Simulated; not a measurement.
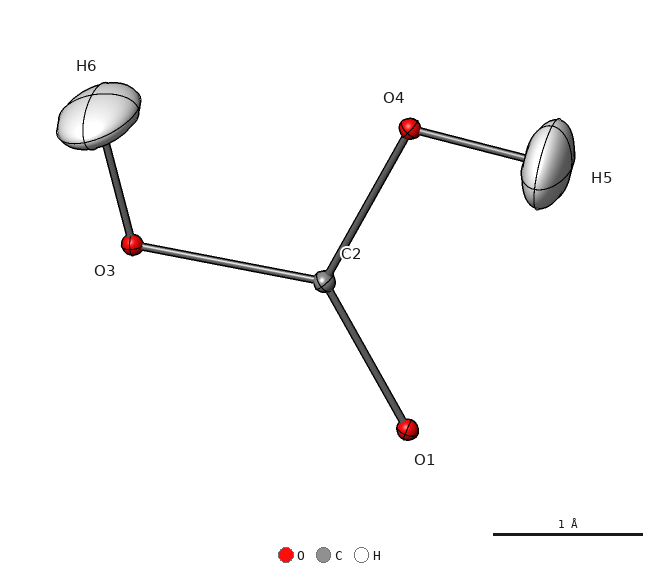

Displacement ellipsoids at the 50 % level, enlarged 1.5 times, from the internal vibrations of the free molecule (harmonic, no overall translation or rotation; no half-axis is drawn under 0.075 Å). Vibrations computed with RKS PBE0-D4/def2-TZVP. Temperature: 200 K.

Give the displacement parameters, one line for each set of equivalent atoms.

| atom | U_eq (Å²) | rms amplitudes (Å) |
| --- | --- | --- |
| O1 | 0.00054 | 0.012, 0.027, 0.027 |
| C2 | 0.0011 | 0.028, 0.031, 0.038 |
| O3 | 0.00059 | 0.016, 0.025, 0.030 |
| O4 | 0.00060 | 0.015, 0.026, 0.030 |
| H5 | 0.0162 | 0.069, 0.124, 0.168 |
| H6 | 0.0170 | 0.068, 0.123, 0.177 |

Time and hardware: the PBE0-D4/def2-TZVP vibrational analysis behind this (6 atoms in its input) took 19 s of wall time on 4 threads of Arm Neoverse V2. The host was shared, so the time is rough. The program was a development build.
